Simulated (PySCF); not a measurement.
# C₆H₈O: runs on many settings

Which settings matter for C₆H₈O (`C=C/C=C/C(C)=O`)?

Computed with PySCF 2.14.0, with density-fitted response routines of our own, on a single molecule, in the gas phase or a continuum. Atoms count from 0, in the outputs and in this text.

**1. The molecule as given**

15 atoms, charge 0, multiplicity 1; geometry from: GFN2-xTB.

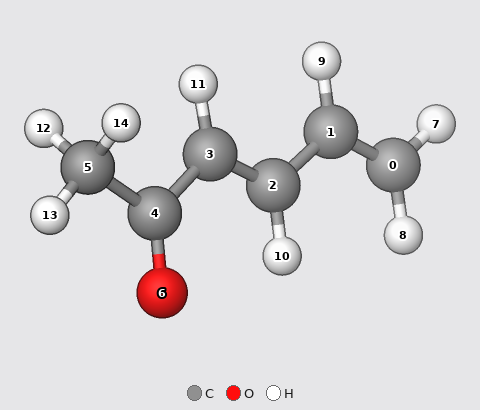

The starting geometry (carbon grey, oxygen red, hydrogen white), atoms numbered.

**2. Nuclear shieldings: PBE0/pcSseg-1**

The job: settings as JSON, then the geometry in Å.

```
{"job": {"kind": "nmr", "xc": "PBE0", "basis": "pcSseg-1"}, "charge": 0, "multiplicity": 1}
C     -3.260818    -0.062346    -0.439747
C     -2.046760    -0.522782    -0.144853
C     -0.841514     0.214545    -0.415272
C      0.396716    -0.211934    -0.122368
C      1.579309     0.611450    -0.414185
C      2.893170    -0.010519    -0.004511
O      1.509233     1.702629    -0.937603
H     -4.153546    -0.623609    -0.222985
H     -3.396438     0.898405    -0.908908
H     -1.928056    -1.489882     0.327042
H     -0.948101     1.185603    -0.882712
H      0.562840    -1.173610     0.342756
H      3.028042    -0.957075    -0.524172
H      3.715628     0.657432    -0.245241
H      2.885881    -0.210318     1.065191
```

Method: GIAO PBE0/pcSseg-1 NMR shielding, non-relativistic, gas phase.

Command:

```sh
$ OMP_NUM_THREADS=1 python probes_run.py task.json out
```

The driver reads the jobs from task.json and runs them one after another.

The log of the run:

```text
coarse grid: 12568 points
cycle   1  E = -308.0521323408  dE =  9.692e-01  |g| = 7.967e-01  |ddm| = 3.505e+00
cycle   2  E = -307.6667865490  dE =  3.853e-01  |g| = 1.606e+00  |ddm| = 3.252e+00
cycle   3  E = -308.1772362180  dE = -5.104e-01  |g| = 1.807e-01  |ddm| = 2.604e+00
cycle   4  E = -308.1847790285  dE = -7.543e-03  |g| = 5.118e-02  |ddm| = 1.913e-01
cycle   5  E = -308.1853237676  dE = -5.447e-04  |g| = 1.921e-02  |ddm| = 5.492e-02
cycle   6  E = -308.1854124110  dE = -8.864e-05  |g| = 5.614e-03  |ddm| = 1.886e-02
cycle   7  E = -308.1854199745  dE = -7.563e-06  |g| = 1.774e-03  |ddm| = 5.765e-03
final grid: 121432 points
cycle   8  E = -308.2382411930  dE = -1.245e-05  |g| = 1.364e-02  |ddm| = 3.345e-02
cycle   9  E = -308.2381455108  dE =  9.568e-05  |g| = 2.616e-02  |ddm| = 3.648e-02
cycle  10  E = -308.2382786411  dE = -1.331e-04  |g| = 2.513e-03  |ddm| = 2.676e-02
cycle  11  E = -308.2382799616  dE = -1.320e-06  |g| = 3.947e-04  |ddm| = 2.334e-03
cycle  12  E = -308.2382799969  dE = -3.535e-08  |g| = 1.866e-04  |ddm| = 5.341e-04
cycle  13  E = -308.2382800059  dE = -8.973e-09  |g| = 3.003e-05  |ddm| = 1.903e-04
cycle  14  E = -308.2382800061  dE = -2.128e-10  |g| = 8.308e-06  |ddm| = 3.597e-05
converged SCF energy = -308.2382800061

GIAO shielding tensors (ppm)
atom      isotropic    diamagn.    paramagn.     s11        s22        s33       span
  0 C       49.789     253.226    -203.437    -64.104     52.958    160.512    224.617
  1 C       42.760     254.894    -212.134    -71.173     44.641    154.812    225.985
  2 C       35.777     256.175    -220.399    -67.572     19.128    155.774    223.347
  3 C       54.001     260.267    -206.265    -40.980     69.169    133.814    174.794
  4 C      -12.397     246.642    -259.038    -99.546    -42.365    104.721    204.267
  5 C      152.930     252.283     -99.352    133.350    136.007    189.434     56.084
  6 O     -302.761     402.503    -705.264   -888.824   -387.435    367.975   1256.799
  7 H       25.703      27.981      -2.278     23.043     25.191     28.876      5.833
  8 H       25.582      30.788      -5.206     22.351     25.136     29.260      6.908
  9 H       24.957      32.128      -7.171     22.737     23.526     28.610      5.873
 10 H       24.121      34.585     -10.464     21.539     22.659     28.165      6.627
 11 H       25.513      35.918     -10.405     21.458     24.470     30.612      9.154
 12 H       29.406      29.381       0.025     26.549     28.910     32.759      6.210
 13 H       29.663      27.698       1.965     26.416     28.166     34.406      7.989
 14 H       29.413      29.930      -0.517     26.540     28.950     32.748      6.208
```

It took 28 s on 1 thread of Arm Neoverse N1, shared host; peak memory 0.72 GiB.

The references, computed at this level on geometries of the same kind, shield at (ppm): 1H TMS 31.72, 13C TMS 186.9, 17O H2O 336.1. Their shielding less the atom's gives the shift. The references are single molecules in the gas phase, so shifts against H2O, NH3, PH3, H3PO4 or CFCl3 are not on the usual liquid scales and can be off by tens of ppm. Atoms listed in one row are averaged.

| atoms | environment | σ (ppm) | δ (ppm) | δ scaled to CDCl3 |
| --- | --- | --- | --- | --- |
| C4 | ketone carbonyl carbon | -12.4 | 199.3 | 192.6 |
| C2 | β carbon of a C=C–C=O unit | 35.8 | 151.1 | 145.6 |
| C1 | alkene CH | 42.8 | 144.2 | 138.8 |
| C0 | terminal =CH2 carbon | 49.8 | 137.1 | 131.9 |
| C3 | α carbon of a C=C–C=O unit | 54.0 | 132.9 | 127.8 |
| C5 | methyl carbon α to a carbonyl | 152.9 | 34.0 | 31.3 |
| H10 | hydrogen on a β carbon of a C=C–C=O unit | 24.12 | 7.60 | 7.27 |
| H9 | hydrogen on an alkene CH | 24.96 | 6.76 | 6.48 |
| H11 | hydrogen on an α carbon of a C=C–C=O unit | 25.51 | 6.20 | 5.95 |
| H8 | hydrogen on a terminal =CH2 carbon | 25.58 | 6.13 | 5.89 |
| H7 | hydrogen on a terminal =CH2 carbon | 25.70 | 6.01 | 5.77 |
| H12, H13, H14 | hydrogen on a methyl carbon α to a carbonyl | 29.49 | 2.22 | 2.20 |
| O6 | ketone oxygen | -302.8 | 638.8 | – |

The scaled column applies a straight-line fit of computed shieldings to shifts measured in CDCl3 (root-mean-square error 0.16 ppm for H, 1.9 ppm for C).

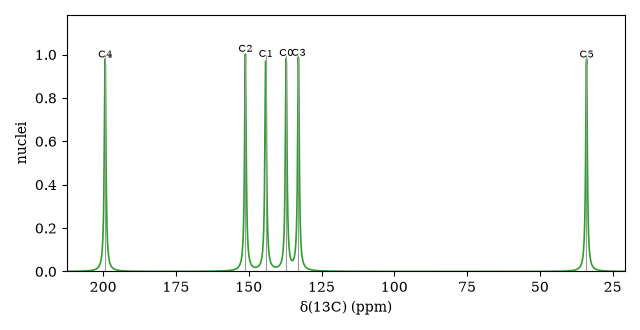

13C lines at the computed shifts, without couplings. Lines are broadened to a width of 0.66 ppm (Lorentzian).

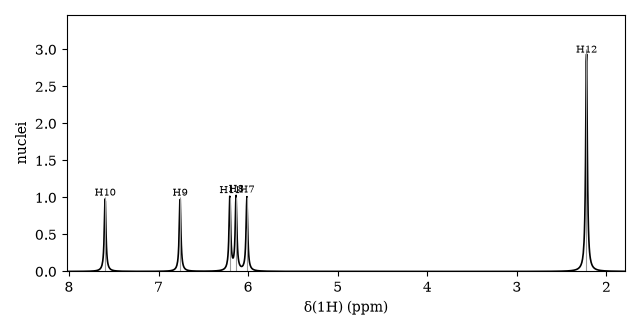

1H lines at the computed shifts, without couplings. Lines are broadened to a width of 0.02 ppm (Lorentzian).

The run also stored atomic charges by several schemes (e):

| atoms | Mulliken | IAO | Hirshfeld | ESP fit |
| --- | --- | --- | --- | --- |
| C0 | -0.12 | -0.28 | -0.07 | -0.43 |
| C1 | -0.18 | -0.14 | -0.04 | -0.08 |
| C2 | -0.03 | -0.08 | -0.01 | 0.03 |
| C3 | -0.24 | -0.22 | -0.07 | -0.53 |
| C4 | 0.20 | 0.38 | 0.15 | 0.81 |
| C5 | -0.26 | -0.48 | -0.13 | -0.63 |
| O6 | -0.37 | -0.43 | -0.24 | -0.55 |

Hirshfeld charges:

C0 -0.07; C1 -0.04; C2 -0.01; C3 -0.07; C4 0.15; C5 -0.13; O6 -0.24; H7 0.05; H8 0.05; H9 0.05; H10 0.05; H11 0.04; H12 0.05; H13 0.05; H14 0.05

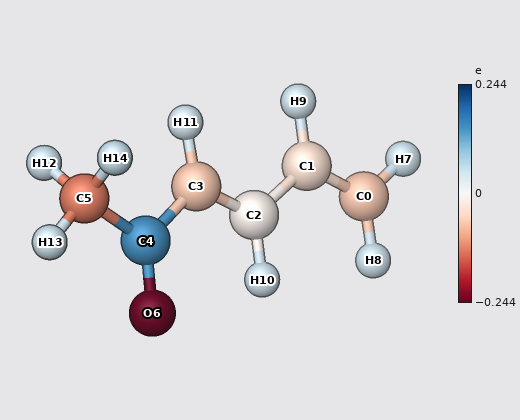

Hirshfeld charges, as colours on the atoms.

Mayer bond orders: C0–C1 1.88, C1–C2 1.10, C2–C3 1.71, C3–C4 0.98, C4–C5 1.02, C4–O6 2.00.

**3. Ultraviolet spectrum: PBE0/def2-SVPD**

Settings changed since step 2:

```diff
@@ -1,2 +1,2 @@
-{"job": {"kind": "nmr", "xc": "PBE0", "basis": "pcSseg-1"}, "charge": 0, "multiplicity": 1}
+{"job": {"kind": "uv", "xc": "PBE0", "basis": "def2-SVPD", "nstates": 6, "ntriplets": 2}, "charge": 0, "multiplicity": 1}
 C     -3.260818    -0.062346    -0.439747
```

Method: TDDFT PBE0/def2-SVPD, vertical, gas phase, core orbitals frozen in the response.

The log of the run:

```text
coarse grid: 12568 points
cycle   1  E = -307.8838240685  dE =  9.072e-01  |g| = 7.647e-01  |ddm| = 6.146e+00
cycle   2  E = -307.4907587797  dE =  3.931e-01  |g| = 1.587e+00  |ddm| = 3.704e+00
cycle   3  E = -308.0051611728  dE = -5.144e-01  |g| = 1.672e-01  |ddm| = 2.821e+00
cycle   4  E = -308.0117766195  dE = -6.615e-03  |g| = 4.999e-02  |ddm| = 3.402e-01
cycle   5  E = -308.0123393379  dE = -5.627e-04  |g| = 1.594e-02  |ddm| = 9.704e-02
cycle   6  E = -308.0123995539  dE = -6.022e-05  |g| = 5.125e-03  |ddm| = 2.979e-02
cycle   7  E = -308.0124060770  dE = -6.523e-06  |g| = 1.573e-03  |ddm| = 1.058e-02
final grid: 121432 points
cycle   8  E = -308.0644344700  dE = -1.702e-05  |g| = 1.247e-02  |ddm| = 1.893e-01
cycle   9  E = -308.0643505809  dE =  8.389e-05  |g| = 2.391e-02  |ddm| = 4.648e-02
cycle  10  E = -308.0644674170  dE = -1.168e-04  |g| = 2.329e-03  |ddm| = 2.988e-02
cycle  11  E = -308.0644686129  dE = -1.196e-06  |g| = 3.464e-04  |ddm| = 3.830e-03
cycle  12  E = -308.0644686408  dE = -2.789e-08  |g| = 1.668e-04  |ddm| = 9.255e-04
cycle  13  E = -308.0644686483  dE = -7.499e-09  |g| = 2.603e-05  |ddm| = 3.381e-04
cycle  14  E = -308.0644686485  dE = -1.662e-10  |g| = 7.956e-06  |ddm| = 6.893e-05
converged SCF energy = -308.0644686485

Static polarisability (au): isotropic 86.290, principal 49.981 70.934 137.956

Singlet excitations
state   eV       nm        f      main configurations
  1   3.4565    358.7   0.00004   H-1->L 0.95
  2   4.8820    254.0   0.68517   H->L 0.96
  3   6.2283    199.1   0.00048   H-1->L+1 0.83, H-1->L+5 0.09
  4   6.4816    191.3   0.01798   H-2->L 0.58, H->L+1 0.39
  5   6.5827    188.3   0.00017   H-3->L 0.96
  6   6.9376    178.7   0.00004   H->L+2 0.91

Triplet excitations (Tamm-Dancoff, eV): 2.6648 3.0303
```

Run time: 44 s. Hardware: 1 thread of Arm Neoverse N1, shared host; peak memory 0.85 GiB.

The orbitals next to the gap, with their largest atomic shares:

| orbital | eV | atoms |
| --- | --- | --- |
| HOMO−3 | -10.29 | C1 21 %, C2 19 %, C0 12 % |
| HOMO−2 | -9.62 | C1 26 %, C2 20 %, O6 16 % |
| HOMO−1 | -7.27 | O6 64 %, C4 12 %, C5 10 % |
| HOMO | -7.22 | C3 24 %, C0 22 %, C1 16 % |
| LUMO | -2.13 | C0 18 %, C2 18 %, C3 16 % |
| LUMO+1 | 0.46 | C1 24 %, C0 18 %, C4 17 % |
| LUMO+2 | 0.79 | C5 20 %, C3 15 %, H11 13 % |

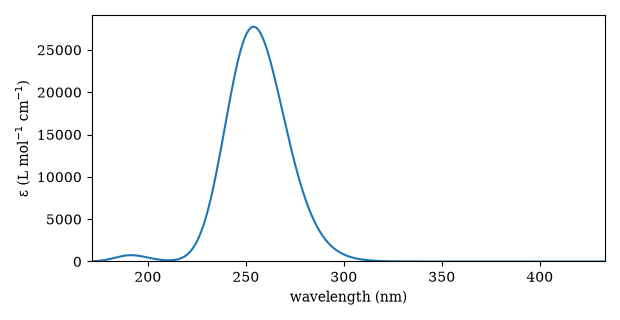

Absorption spectrum: each of the 6 states is a Gaussian band of 0.4 eV half-width at 1/e. Beyond the last state computed it falls off for lack of states.

Further results of this job:

| property | computed |
| --- | --- |
| dipole moment (D) | 3.17 |
| polarisability (Å³) | 12.79 |
| HOMO–LUMO gap (eV) | 5.09 |
| −ε(HOMO) (eV) | 7.22 |

(Continued in part 2 of 2.)
